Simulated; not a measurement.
# States layer by layer in five layers of 1T-PbCl₂

The density of states of five layers of 1T-PbCl₂, projected onto the atoms of each layer (PBE-D3(BJ), 18 × 18 k-points in the plane). Symbols along the top name the layers, the dashed line is the valence edge. The brightest or darkest 1 % of values share one colour.

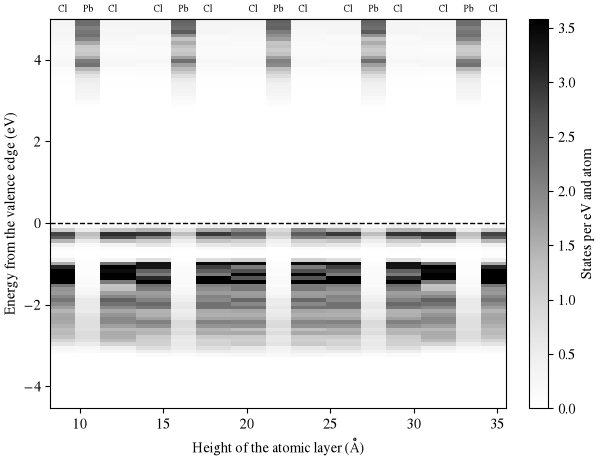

On this mesh of k-points the gap is 2.78 eV, and no layer has states in it. In the top 1 eV of the valence band six of the Cl layers have the most states per atom (1.13 per eV), in the lowest 1 eV of the conduction band five of the Pb layers (0.48). Only some of the empty bands were computed, so the map stops below the last of them and may lack states near its top. Spin–orbit coupling is left out. Whether such a sheet can be made isn't tested here.

Cost of the run (SCF, bands and DOS, PBE-D3(BJ), PbCl2, 15 atoms, k-mesh 18×18×1, cutoff 420 eV): 2.7 min of wall time on 4 threads of Arm Neoverse V1, shared host.
